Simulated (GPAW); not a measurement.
# Work function of 1T-VSeTe monolayer at several levels

How far do functional and basis move the work function of 1T-VSeTe monolayer?

Program: GPAW 26.7.0. Level of theory: GPAW, PAW setups; layer in a repeated cell with vacuum, relaxation of atoms and in-plane cell, in the first sound run; inputs show where later runs differ. Results are calculated unless marked as measured.

## Step 1: The starting structure

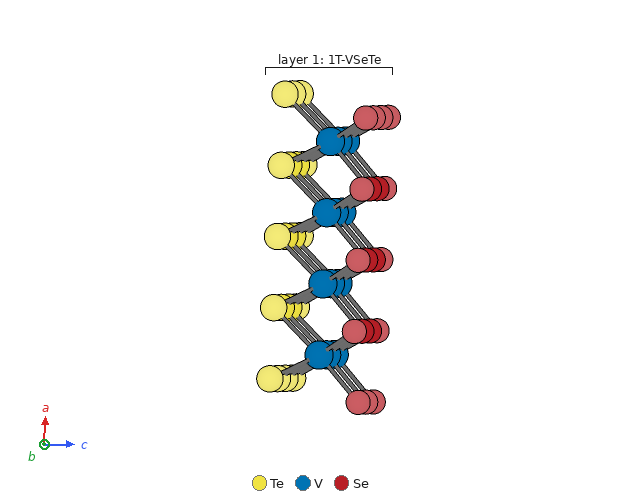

Start, viewed from the side, with the c axis across the page; tellurium yellow, vanadium blue, selenium red. 3×2×1 cells are drawn. Some periodic images of atoms are drawn too.

The cell holds 3 atoms: 1 Te, 1 V and 1 Se. Its edges and angles: a = 3.465 Å, b = 3.465 Å, c = 21.582 Å, α = 90.0°, β = 90.0°, γ = 120.0°. Vacuum lies along c.

## Step 2: Relaxing the atoms

Forces are removed first; all later runs use this geometry.

run.py reads:

```python
import json
import numpy as np
from ase import Atoms
from ase.filters import FrechetCellFilter
from ase.optimize import BFGS
from gpaw import GPAW, PW

slab = Atoms(
    ['Te', 'V', 'Se'],
    positions=[
        [1.73250, 1.00026, 9.00000],
        [0.00000, 0.00000, 10.92605],
        [-0.00000, 2.00052, 12.58205]],
    cell=[[3.465, 0.0, 0.0], [-1.7325, 3.00078, 0.0], [0.0, 0.0, 21.582]],
    pbc=[True, True, True],
    magmoms=[0.0, 1.0, 0.0])

slab.calc = GPAW(mode=PW(600), xc='PBE', kpts={'size': (9, 9, 1), 'gamma': True},
                 occupations={'name': 'fermi-dirac', 'width': 0.05}, nbands='160%',
                 convergence={'density': 1e-05}, maxiter=200,
                 symmetry={'tolerance': 1e-3}, txt='slab.txt')
result = {}
# The in-plane cell is free; stress needs a cell that repeats along all three vectors
path = []
opt = BFGS(FrechetCellFilter(slab, mask=[1, 1, 0, 0, 0, 1]), maxstep=0.2)
opt.attach(lambda: path.append((slab.get_potential_energy(), slab.positions.tolist(), slab.get_forces().tolist())))
result['relaxed'] = bool(opt.run(fmax=0.02, steps=45))
result['path'] = path
result['cell'] = slab.cell.tolist()
print('in-plane lattice', slab.cell.cellpar().round(4)[[0, 1, 5]])
energy = slab.get_potential_energy()
fermi = slab.calc.get_fermi_level()
v = slab.calc.get_electrostatic_potential().mean((0, 1)) - fermi
n = slab.calc.get_pseudo_density().mean((0, 1))
L = slab.cell[2, 2]
z = np.arange(len(v)) * L / len(v)
low, high = slab.positions[:, 2].min(), slab.positions[:, 2].max()
below, above = np.interp([low - 6.8, high + 6.8], z, v)
slopes = [np.interp(x, z, np.gradient(v, z)) for x in (low - 6.8, high + 6.8)]
eps = np.array([[slab.calc.get_eigenvalues(k, s) for k in range(len(slab.calc.get_ibz_k_points()))]
                for s in range(slab.calc.get_number_of_spins())]) - fermi
top, bottom = eps[eps < 0].max(), eps[eps > 0].min()
dipole = slab.get_dipole_moment()[2]
print(f'energy {energy:.4f} eV, Fermi level {fermi:.4f} eV, dipole {dipole:.5f} e A')
print(f'potential 6.8 A off the faces, from the Fermi level: lower {below:.4f} eV, upper {above:.4f} eV')
print(f'slope of the potential there: lower {slopes[0]:.5f}, upper {slopes[1]:.5f} eV/A')
print(f'nearest levels on the mesh: {top:.4f} and {bottom:.4f} eV')
print('magnetic moment', round(slab.get_magnetic_moment(), 3))
result.update(energy=energy, fermi=fermi, dipole=dipole, below=below, above=above, slopes=slopes, edges=[top, bottom],
              z=z.tolist(), v=v.tolist(), n=n.tolist(), positions=slab.positions.tolist(),
              forces=slab.get_forces(apply_constraint=False).tolist(), moments=slab.get_magnetic_moments().tolist())
json.dump(result, open('result.json', 'w'))
```

Command:

```
$ OMP_NUM_THREADS=1 OPENBLAS_NUM_THREADS=1 python run.py
```

What it wrote:

```text
Step          Energy          fmax
BFGS:    0      -16.546448        1.536098
BFGS:    1      -16.597893        1.291252
BFGS:    2      -16.699989        0.612716
BFGS:    3      -16.709910        0.342779
BFGS:    4      -16.714836        0.260046
BFGS:    5      -16.723138        0.164683
BFGS:    6      -16.724605        0.157949
BFGS:    7      -16.727904        0.107882
BFGS:    8      -16.729401        0.067413
BFGS:    9      -16.729993        0.019327
in-plane lattice [  3.4887   3.4887 120.    ]
energy -16.7247 eV, Fermi level -1.2163 eV, dipole -0.04216 e A
potential 6.8 A off the faces, from the Fermi level: lower 4.6812 eV, upper 4.8376 eV
slope of the potential there: lower -0.03329, upper -0.03341 eV/A
nearest levels on the mesh: -0.0339 and 0.0403 eV
magnetic moment 0.91
```

It took 12 min on 1 thread of Arm Neoverse V1, shared host; peak memory 0.48 GiB.

This step gave:

* dipole along the normal: -0.04216 e·Å
* levels nearest the Fermi level on the mesh: -0.03389, 0.04029 eV from the Fermi level
* site moments: -0.06570, 0.9172, -0.03049 μB
* sum of the site moments: 0.8210 μB

The electrostatic potential energy of an electron (without an applied field's), less the Fermi level, planar mean by z:

```
z (Å)  electrostatic potential energy of an electron (without an applied field's), less the Fermi level, planar mean (eV)
    0                                                                                                                4.76
    2                                                                                                                4.69
    4                                                                                                                4.63
    6                                                                                                                4.55
    8                                                                                                                1.61
   10                                                                                                               -3.82
   12                                                                                                               -9.43
   14                                                                                                                4.59
   16                                                                                                                4.94
   18                                                                                                                4.88
   20                                                                                                                4.81
```

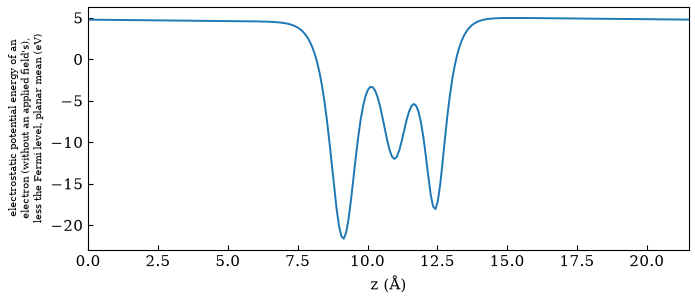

Electrostatic potential energy of an electron (without an applied field's), less the Fermi level, planar mean against z.

The pseudo valence density, planar mean oscillates, so the rows of the table below give means over windows of 1 Å about each position, cut where the curve ends. Its maxima inside the range that stand out by 2 % of the span (Å: e/Å³): 8.6: 0.306, 9.7: 0.359, 10.9: 1.38, 12.8: 0.349. Its minima: 9.2: 0.107, 10.2: 0.305, 12.4: 0.201.

Table of pseudo valence density, planar mean by z; means over each step:

```
z (Å)  pseudo valence density, planar mean (e/Å³)
    5                                      3.8e-5
    6                                      6.4e-4
    7                                      0.0109
    8                                       0.134
    9                                       0.214
   10                                       0.354
   11                                        1.01
   12                                       0.375
   13                                       0.244
   14                                      0.0313
   15                                     0.00150
   16                                      7.9e-5
```

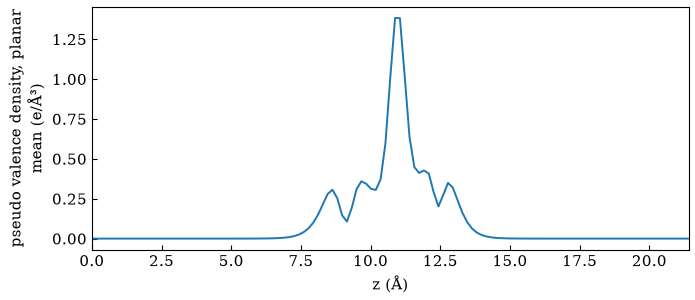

Pseudo valence density, planar mean, plotted against z.

Site moment by atom:

```
atom  site moment (μB)
 Te1            -0.066
  V2             0.917
 Se3            -0.030
```

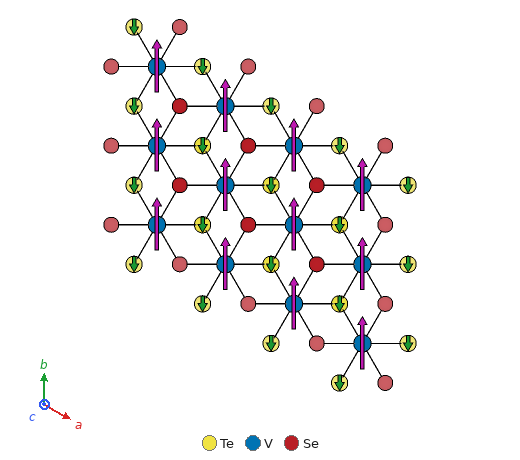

Site moment as arrows, the longest 0.917 μB. Up and down stand for the sign. Arrows give size and sign along the axis of quantisation, drawn up and down the page. Each arrow also spans its atom, so small moments look longer than they are. The two directions have two colours. 3×2×1 cells are drawn. Some periodic images of atoms are drawn too.

The relaxation lowered the energy of the cell by 0.183 eV (energies extrapolated to zero smearing; the optimiser's log prints free energies). The largest force left on a free atom is 0.019 eV/Å.

## Step 3: Plane waves, PBE

The work function is the vacuum plateau of the electrostatic potential less the Fermi level; a dipole layer lets the two faces have plateaus of their own.

This step: GPAW, PAW setups; slab in vacuum (GPAW 26.7.0).

The cell differs from the one that the last finished run ended in (c 21.582 → 21.293 Å).

Edit run.py of step 2 so:

```diff
@@ -3,4 +3,2 @@
 from ase import Atoms
-from ase.filters import FrechetCellFilter
-from ase.optimize import BFGS
 from gpaw import GPAW, PW
@@ -10,22 +8,15 @@
     positions=[
-        [1.73250, 1.00026, 9.00000],
-        [0.00000, 0.00000, 10.92605],
-        [-0.00000, 2.00052, 12.58205]],
-    cell=[[3.465, 0.0, 0.0], [-1.7325, 3.00078, 0.0], [0.0, 0.0, 21.582]],
-    pbc=[True, True, True],
+        [1.74436, 1.00711, 9.00000],
+        [0.00000, -0.00000, 10.83149],
+        [-0.00000, 2.01422, 12.29283]],
+    cell=[[3.48872, -0.0, 0.0], [-1.74436, 3.02132, 0.0], [0.0, 0.0, 21.2928]],
+    pbc=[True, True, False],
     magmoms=[0.0, 1.0, 0.0])
 
-slab.calc = GPAW(mode=PW(600), xc='PBE', kpts={'size': (9, 9, 1), 'gamma': True},
+slab.calc = GPAW(mode=PW(400), xc='PBE', kpts={'size': (9, 9, 1), 'gamma': True},
                  occupations={'name': 'fermi-dirac', 'width': 0.05}, nbands='160%',
                  convergence={'density': 1e-05}, maxiter=200,
+                 poissonsolver={'dipolelayer': 'xy'},
                  symmetry={'tolerance': 1e-3}, txt='slab.txt')
 result = {}
-# The in-plane cell is free; stress needs a cell that repeats along all three vectors
-path = []
-opt = BFGS(FrechetCellFilter(slab, mask=[1, 1, 0, 0, 0, 1]), maxstep=0.2)
-opt.attach(lambda: path.append((slab.get_potential_energy(), slab.positions.tolist(), slab.get_forces().tolist())))
-result['relaxed'] = bool(opt.run(fmax=0.02, steps=45))
-result['path'] = path
-result['cell'] = slab.cell.tolist()
-print('in-plane lattice', slab.cell.cellpar().round(4)[[0, 1, 5]])
 energy = slab.get_potential_energy()
```

What it wrote:

```text
energy -16.6863 eV, Fermi level -1.1709 eV, dipole -0.03104 e A
potential 6.8 A off the faces, from the Fermi level: lower 4.4990 eV, upper 5.0286 eV
slope of the potential there: lower 0.00007, upper -0.00003 eV/A
nearest levels on the mesh: -0.0348 and 0.0390 eV
magnetic moment 0.908
```

Elapsed: 67 s, on 1 thread; peak memory 0.25 GiB.

Numbers from this step:

| Quantity | Value |
| --- | --- |
| dipole along the normal | -0.03104 e·Å |
| levels nearest the Fermi level on the mesh | -0.03483, 0.03898 eV from the Fermi level |
| upper work function | 5.029 eV |
| lower work function | 4.499 eV |
| site moments | -0.06547, 0.9143, -0.03023 μB |
| sum of the site moments | 0.8186 μB |

The electrostatic potential energy of an electron (without an applied field's), less the Fermi level, planar mean by z:

```
z (Å)  electrostatic potential energy of an electron (without an applied field's), less the Fermi level, planar mean (eV)
    0                                                                                                                4.76
    1                                                                                                                4.50
    2                                                                                                                4.50
    3                                                                                                                4.50
    4                                                                                                                4.50
    5                                                                                                                4.50
    6                                                                                                                4.48
    7                                                                                                                4.25
    8                                                                                                               0.404
    9                                                                                                               -21.5
   10                                                                                                               -3.34
   11                                                                                                               -11.0
   12                                                                                                               -12.8
   13                                                                                                              -0.690
   14                                                                                                                4.74
   15                                                                                                                5.01
   16                                                                                                                5.03
   17                                                                                                                5.03
   18                                                                                                                5.03
   19                                                                                                                5.03
   20                                                                                                                5.03
   21                                                                                                                4.97
```

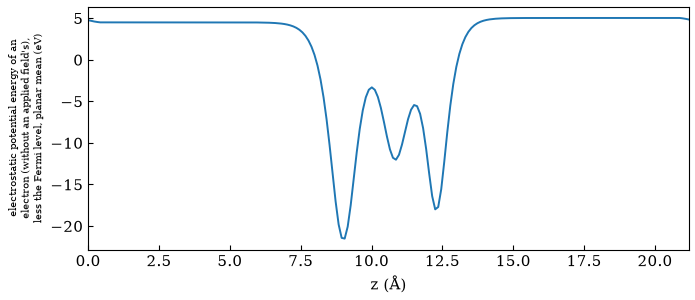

Electrostatic potential energy of an electron (without an applied field's), less the Fermi level, planar mean, plotted against z.

The pseudo valence density, planar mean oscillates, so the rows of the table below give means over windows of 2 Å about each position, cut where the curve ends. Its maxima inside the range that stand out by 2 % of the span (Å: e/Å³): 8.5: 0.305, 9.6: 0.360, 10.9: 1.44, 12.8: 0.335. Its minima: 8.9: 0.109, 10.0: 0.302, 12.3: 0.207.

Pseudo valence density, planar mean against z; means over each step:

```
z (Å)  pseudo valence density, planar mean (e/Å³)
    4                                      7.7e-6
    6                                     0.00203
    8                                       0.142
   10                                       0.558
   12                                       0.438
   14                                      0.0462
   16                                      1.3e-4
```

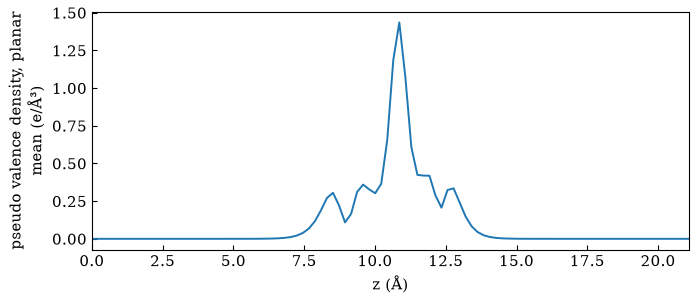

Pseudo valence density, planar mean against z.

The potential is flat to 6.6e-5 eV/Å where it is read, so the vacuum is wide enough.

## Step 4: Self-consistent run: xc = "vdW-DF2"

The same geometry under vdW-DF2, to see how far the functional moves the levels against the vacuum (the van der Waals functionals take revPBE setups).

Edit run.py of step 3 so:

```diff
@@ -15,3 +15,3 @@
 
-slab.calc = GPAW(mode=PW(400), xc='PBE', kpts={'size': (9, 9, 1), 'gamma': True},
+slab.calc = GPAW(mode=PW(400), xc='vdW-DF2', kpts={'size': (9, 9, 1), 'gamma': True},
                  occupations={'name': 'fermi-dirac', 'width': 0.05}, nbands='160%',
```

What it wrote:

```text
energy -228.1769 eV, Fermi level -1.3816 eV, dipole -0.03166 e A
potential 6.8 A off the faces, from the Fermi level: lower 4.8213 eV, upper 5.3615 eV
slope of the potential there: lower 0.00005, upper -0.00002 eV/A
nearest levels on the mesh: -0.0036 and 0.1620 eV
magnetic moment 0.903
```

Run time: 90 s. Hardware: 1 thread; peak memory 0.42 GiB.

This step gave:

- dipole along the normal: -0.03166 e·Å
- levels nearest the Fermi level on the mesh: -0.003571, 0.1620 eV from the Fermi level
- upper work function: 5.361 eV
- lower work function: 4.821 eV
- site moments: -0.06005, 0.9008, -0.02412 μB
- sum of the site moments: 0.8167 μB

The electrostatic potential energy of an electron (without an applied field's), less the Fermi level, planar mean by z:

```
z (Å)  electrostatic potential energy of an electron (without an applied field's), less the Fermi level, planar mean (eV)
    0                                                                                                                5.09
    2                                                                                                                4.82
    4                                                                                                                4.82
    6                                                                                                                4.80
    8                                                                                                               0.451
   10                                                                                                               -3.53
   12                                                                                                               -12.9
   14                                                                                                                5.01
   16                                                                                                                5.36
   18                                                                                                                5.36
   20                                                                                                                5.36
```

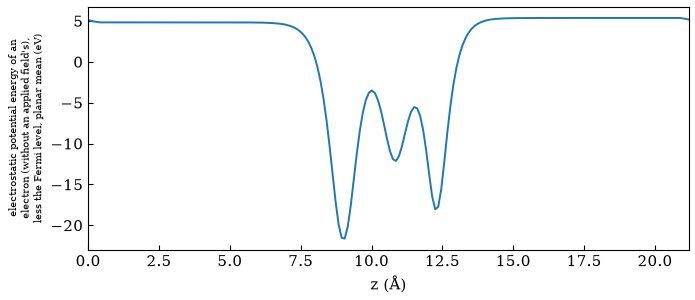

Electrostatic potential energy of an electron (without an applied field's), less the Fermi level, planar mean, plotted against z.

The pseudo valence density, planar mean oscillates, so the rows of the table below give means over windows of 2 Å about each position, cut where the curve ends. Its maxima inside the range that stand out by 2 % of the span (Å: e/Å³): 8.5: 0.304, 9.6: 0.359, 10.9: 1.44, 12.8: 0.334. Its minima: 8.9: 0.109, 10.0: 0.301, 12.3: 0.206.

Table of pseudo valence density, planar mean by z; means over each step:

```
z (Å)  pseudo valence density, planar mean (e/Å³)
    4                                      1.3e-5
    6                                     0.00236
    8                                       0.142
   10                                       0.557
   12                                       0.438
   14                                      0.0467
   16                                      1.7e-4
   18                                      1.5e-6
```

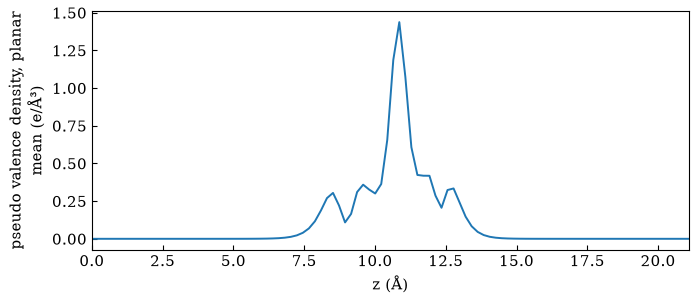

Pseudo valence density, planar mean, plotted against z.

Force by atom:

```
atom  x (eV/Å)  y (eV/Å)  z (eV/Å)   size
 Te1     0.000     0.000    -0.700  0.700
  V2     0.000     0.000     0.062  0.062
 Se3     0.000     0.000     0.638  0.638
```

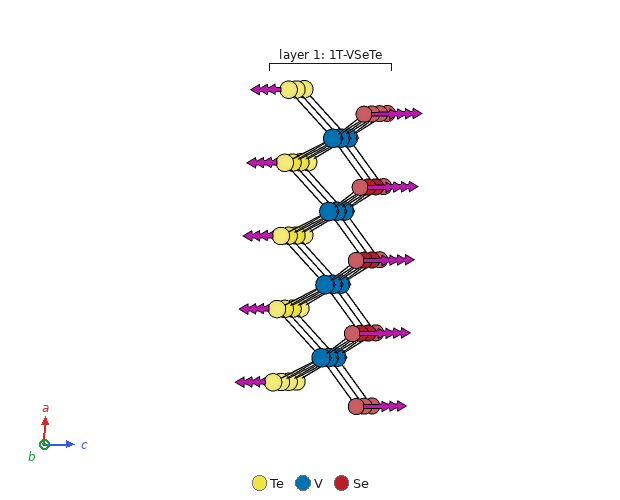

Force as arrows, the longest 0.700 eV/Å. 3×2×1 cells are drawn. Some periodic images of atoms are drawn too.

The upper face's work function is 5.361 eV, against 5.029 eV in the first plane-wave PBE run at this geometry.

## Step 5: Self-consistent run: xc = "RPBE"

The same geometry under RPBE, to see how far the functional moves the levels against the vacuum.

Edit run.py of step 4 so:

```diff
@@ -15,3 +15,3 @@
 
-slab.calc = GPAW(mode=PW(400), xc='vdW-DF2', kpts={'size': (9, 9, 1), 'gamma': True},
+slab.calc = GPAW(mode=PW(400), xc='RPBE', kpts={'size': (9, 9, 1), 'gamma': True},
                  occupations={'name': 'fermi-dirac', 'width': 0.05}, nbands='160%',
```

What it wrote:

```text
energy -15.6029 eV, Fermi level -1.0465 eV, dipole -0.03170 e A
potential 6.8 A off the faces, from the Fermi level: lower 4.3703 eV, upper 4.9113 eV
slope of the potential there: lower 0.00007, upper -0.00003 eV/A
nearest levels on the mesh: -0.1166 and 0.0099 eV
magnetic moment 0.964
```

Wall time 68 s (1 thread); peak memory 0.25 GiB.

This step gave:

```
dipole along the normal                    : -0.03170 e·Å
levels nearest the Fermi level on the mesh : -0.1166, 0.009945 eV from the Fermi level
upper work function                        : 4.911 eV
lower work function                        : 4.370 eV
site moments                               : -0.07805, 0.9939, -0.03918 μB
sum of the site moments                    : 0.8767 μB
```

The upper face's work function is 4.911 eV, against 5.029 eV in the first plane-wave PBE run at this geometry.

[end of part 1 of 2]

[Logs are printed without paths, hosts, clocks, repeated set-up lines and the standing remarks that a program may print on its own settings, such as how far it seeks lower states.]

[Hosts, paths, dates, database ids (printed as entryN), source tags and the programs' standing remarks are cut or masked in the printed files.]
